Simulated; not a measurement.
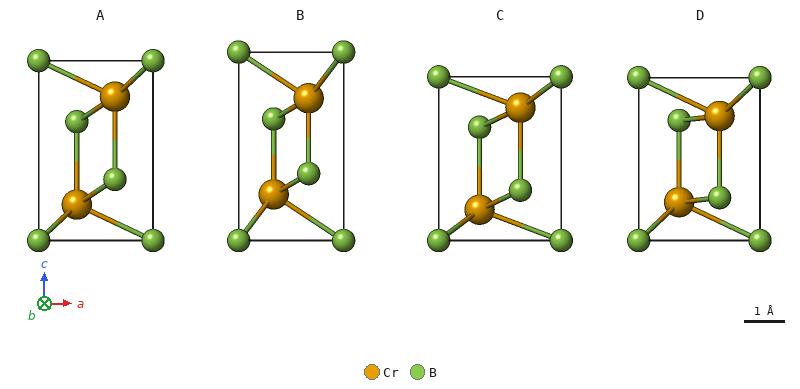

4 geometries from one relaxation of a crystal of Cr2B3 (built on the A-type sesquioxide_164 type) (coarse preliminary run), in shuffled order. A ball-and-stick model of the cell of the calculation, seen along the b axis.

Case: A-type sesquioxide type (P-3m1, No. 164).

All numbers below come from DFT PBE, scalar-relativistic, plane waves, PAW. Settings: plane-wave cutoff 420 eV; k-point mesh 6 × 6 × 4; occupations gaussian; smearing width 0.1 eV; collinear spin; cell and atoms relaxed; force threshold 0.04 eV/Å; at most 70 steps.

> Order the frames from highest to lowest energy.

B, A, C, D. They are steps 0, 2, 4, 13, at +4.205 eV per cell of the calculation, +1.280 eV per cell of the calculation, +0.681 eV per cell of the calculation relative to the last. The largest moves relative to the cell, 0.38 Å, are those of B atoms. Largest moves by element: B 0.38 Å, Cr 0.04 Å. Cell: a = b 3.050 → 3.526 Å (+15.6 %), c 4.745 → 4.102 Å (−13.5 %). Volume +15.6 %. Some distances before and after: B–Cr 2.847 → 2.045 Å, B–B 2.235 → 2.815 Å, B–Cr 1.837 → 2.039 Å, B–Cr 1.898 → 2.057 Å. New bonds form: B–Cr (2.85 → 2.05 Å). Among the angles between lasting bonds that change: Cr–B–Cr 106.5° → 93.2°, Cr–B–Cr 92.6° → 103.0°, Cr–B–Cr 87.4° → 77.0°. The space group stays P-3m1 (No. 164). After 11 accepted moves (13 points after the start) the energy has fallen by 4.205 eV per cell of the calculation. The largest force component goes from 6.2 to 0.00068 eV/Å. The pressure goes from 68.39 to −0.02 GPa. At 2 points the geometry stayed and the basis and grid were re-selected for the new cell (energy shift of 0.101 eV per cell of the calculation at most each time). The program noted that the starting moments weren't kept.

The PBE cell relaxation behind this (5 atoms in its input) needed 64 s of wall time on one thread of Arm Neoverse V1, with a peak memory of 0.31 GiB. The command was `dft run input.yaml --threads 1 --pin off --max-ram 2560MiB --backend cpu --events-out ev --progress --plain --runs-dir out`. The host was shared, so the time is rough. The program was a development build.
